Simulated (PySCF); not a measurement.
# Run report: C14H21OPS, NMR shielding calculation

System: C14H21OPS.
Method: GIAO KT3/pcSseg-1 NMR shielding, non-relativistic, gas phase (PySCF 2.14.0).

The geometry comes from this level: GFN2-xTB. Figures and captions count atoms from 1; the log counts them from 0 in places.

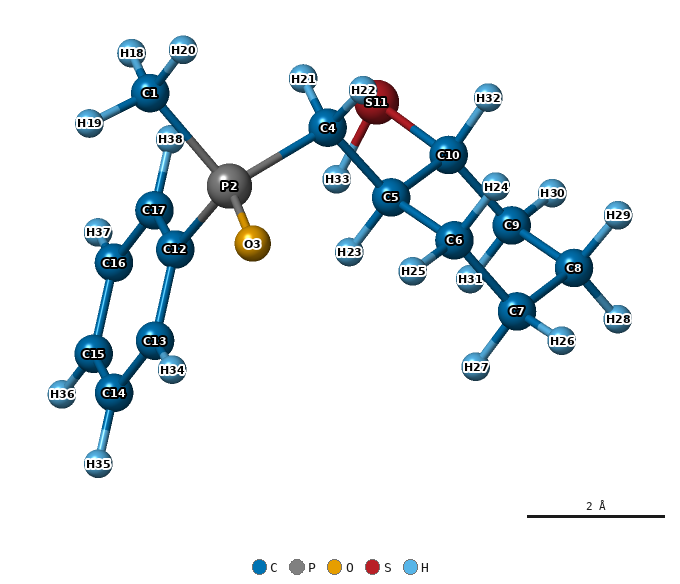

Fig. 1: The structure as given in the input (ball-and-stick view, seen at a tilt; atoms are numbered from 1 in the order of the input).

Input
```
{"job": {"kind": "nmr", "xc": "KT3", "basis": "pcSseg-1", "pop": false}, "charge": 0, "multiplicity": 1}
C      2.531894    -2.233717     1.641541
P      1.292743    -0.888259     1.497418
O      0.864507    -0.354382     2.797382
C     -0.061000    -1.630546     0.491769
C     -1.041624    -0.546216     0.049207
C     -2.035933    -0.229793     1.168233
C     -3.003618     0.870808     0.748340
C     -3.762786     0.454184    -0.507048
C     -2.782675     0.143928    -1.635162
C     -1.808466    -0.946881    -1.211612
S     -0.670814    -1.340902    -2.597324
C      2.056033     0.369895     0.421738
C      2.253624     1.632561     0.961734
C      2.825407     2.634724     0.197828
C      3.195488     2.376425    -1.111516
C      2.997043     1.115995    -1.653710
C      2.432151     0.110679    -0.890135
H      2.867350    -2.587504     0.672145
H      3.376812    -1.849959     2.210096
H      2.074558    -3.048951     2.199822
H      0.364949    -2.139141    -0.374708
H     -0.563127    -2.374662     1.115749
H     -0.473095     0.368250    -0.174747
H     -2.598381    -1.134957     1.412771
H     -1.478777     0.070229     2.056294
H     -3.705774     1.075198     1.557806
H     -2.445277     1.788953     0.551395
H     -4.440217     1.249689    -0.822257
H     -4.364499    -0.432211    -0.294066
H     -3.321852    -0.171897    -2.530580
H     -2.218506     1.048408    -1.882714
H     -2.339957    -1.887932    -1.040933
H     -0.154145    -0.118450    -2.706647
H      1.949512     1.809594     1.983303
H      2.980757     3.615603     0.621985
H      3.639203     3.157390    -1.711626
H      3.284644     0.917353    -2.675804
H      2.277647    -0.869115    -1.318095
```

The first line tells a small driver script what to run in PySCF; the rest is the geometry in Å.

Machine: 1 CPU thread, shared host.

Launch command:
```bash
OMP_NUM_THREADS=1 python <driver script> task.json out
```

Output
```
start: PBE on a coarse grid of 30634 points
cycle   1  E = -1359.1856660275  dE =  2.217e+00  |g| = 1.269e+00  |ddm| = 6.044e+00
cycle   2  E = -1357.1833645995  dE =  2.002e+00  |g| = 3.089e+00  |ddm| = 6.866e+00
cycle   3  E = -1359.3937725491  dE = -2.210e+00  |g| = 7.854e-01  |ddm| = 6.449e+00
cycle   4  E = -1359.5407740870  dE = -1.470e-01  |g| = 1.652e-01  |ddm| = 1.083e+00
cycle   5  E = -1359.5410300826  dE = -2.560e-04  |g| = 1.503e-01  |ddm| = 3.580e-01
cycle   6  E = -1359.5470897672  dE = -6.060e-03  |g| = 4.050e-02  |ddm| = 1.963e-01
cycle   7  E = -1359.5474749366  dE = -3.852e-04  |g| = 1.679e-02  |ddm| = 5.996e-02
cycle   8  E = -1359.5475429834  dE = -6.805e-05  |g| = 4.984e-03  |ddm| = 2.302e-02
final grid: 269780 points
cycle   9  E = -1376.2233481708  dE = -4.597e-02  |g| = 2.157e-01  |ddm| = 8.452e-01
cycle  10  E = -1376.2052466135  dE =  1.810e-02  |g| = 3.441e-01  |ddm| = 6.237e-01
cycle  11  E = -1376.2249397458  dE = -1.969e-02  |g| = 1.299e-01  |ddm| = 5.898e-01
cycle  12  E = -1376.2280589836  dE = -3.119e-03  |g| = 2.396e-02  |ddm| = 1.637e-01
cycle  13  E = -1376.2282138323  dE = -1.548e-04  |g| = 8.122e-03  |ddm| = 3.943e-02
cycle  14  E = -1376.2282301896  dE = -1.636e-05  |g| = 2.056e-03  |ddm| = 1.079e-02
cycle  15  E = -1376.2282316837  dE = -1.494e-06  |g| = 8.764e-04  |ddm| = 2.954e-03
cycle  16  E = -1376.2282312095  dE =  4.743e-07  |g| = 1.985e-04  |ddm| = 1.043e-03
cycle  17  E = -1376.2282316326  dE = -4.232e-07  |g| = 1.044e-04  |ddm| = 3.307e-04
cycle  18  E = -1376.2282319967  dE = -3.641e-07  |g| = 2.783e-05  |ddm| = 1.444e-04
converged SCF energy = -1376.2282319967

GIAO shielding tensors (ppm)
atom      isotropic    diamagn.    paramagn.     s11        s22        s33       span
  0 C      163.083     255.419     -92.336    147.115    156.037    186.098     38.982
  1 P      328.280     970.252    -641.972    245.440    260.384    479.017    233.577
  2 O      240.000     399.142    -159.142    131.408    287.458    301.135    169.727
  3 C      145.898     261.312    -115.414    134.290    138.265    165.140     30.850
  4 C      137.438     252.855    -115.416    129.413    138.172    144.731     15.318
  5 C      145.182     251.021    -105.839    131.510    144.653    159.384     27.875
  6 C      152.973     249.299     -96.326    149.861    153.287    155.771      5.910
  7 C      150.701     251.503    -100.802    147.109    150.031    154.963      7.854
  8 C      138.824     249.451    -110.626    125.558    130.879    160.037     34.479
  9 C      129.817     254.425    -124.608    108.679    139.127    141.645     32.966
 10 S      533.203    1062.365    -529.163    398.514    439.874    761.220    362.706
 11 C       55.848     271.498    -215.650    -24.711     27.229    165.027    189.738
 12 C       57.522     248.256    -190.734    -49.295     38.181    183.680    232.975
 13 C       62.337     253.119    -190.781    -37.698     51.174    173.535    211.232
 14 C       60.395     252.427    -192.032    -39.491     47.459    173.218    212.709
 15 C       63.921     252.863    -188.942    -35.797     53.626    173.934    209.731
 16 C       61.078     253.816    -192.737    -35.335     42.688    175.882    211.216
 17 H       30.417      32.437      -2.020     25.947     29.842     35.464      9.517
 18 H       30.352      27.627       2.725     26.586     28.411     36.060      9.475
 19 H       30.115      29.259       0.856     26.712     28.077     35.557      8.844
 20 H       28.257      37.755      -9.498     23.804     28.316     32.650      8.846
 21 H       30.291      36.832      -6.541     26.971     29.652     34.251      7.280
 22 H       30.953      40.494      -9.541     27.289     27.888     37.682     10.393
 23 H       30.834      35.313      -4.478     26.848     30.338     35.317      8.469
 24 H       28.684      35.711      -7.027     21.793     30.046     34.212     12.419
 25 H       30.068      29.262       0.806     24.920     27.977     37.307     12.386
 26 H       30.726      34.268      -3.542     26.820     30.148     35.209      8.389
 27 H       30.019      27.978       2.041     25.029     27.577     37.451     12.422
 28 H       30.431      30.567      -0.136     26.776     28.130     36.386      9.609
 29 H       29.316      30.560      -1.244     23.696     29.366     34.887     11.191
 30 H       30.792      33.816      -3.024     27.464     31.226     33.685      6.221
 31 H       29.840      36.769      -6.929     26.733     29.127     33.660      6.926
 32 H       31.147      35.228      -4.081     25.924     28.852     38.666     12.742
 33 H       23.596      35.189     -11.594     19.553     21.788     29.446      9.894
 34 H       24.214      30.212      -5.998     20.728     24.997     26.919      6.191
 35 H       24.330      29.024      -4.694     21.004     25.453     26.533      5.529
 36 H       24.455      31.457      -7.002     21.078     24.473     27.814      6.736
 37 H       24.227      36.612     -12.386     20.997     23.193     28.490      7.493
```

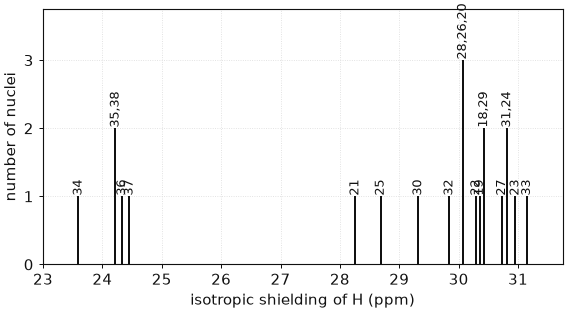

Fig. 2: Isotropic shieldings of the hydrogen nuclei in this fixed geometry, labelled by atom number; shielding grows to the right, so chemical shift grows to the left. The least shielded is H34 (23.6 ppm), the most shielded H33 (31.1 ppm).

Results in brief

| quantity | value |
| --- | --- |
| outcome | converged |
| total energy | −1376.228232 hartree |
| HOMO | −5.69 eV |
| LUMO | −1.68 eV |
| dipole moment | 2.23 D |
| isotropic shielding, C | 55.8 to 163.1 ppm |
| isotropic shielding, P | 328.3 ppm |
| isotropic shielding, O | 240.0 ppm |
| isotropic shielding, S | 533.2 ppm |
| isotropic shielding, H | 23.6 to 31.1 ppm |
| wall time | 59 s |
| peak memory | 0.59 GiB |

Hardware used: one thread of Arm Neoverse V1. The machine was shared with other jobs.
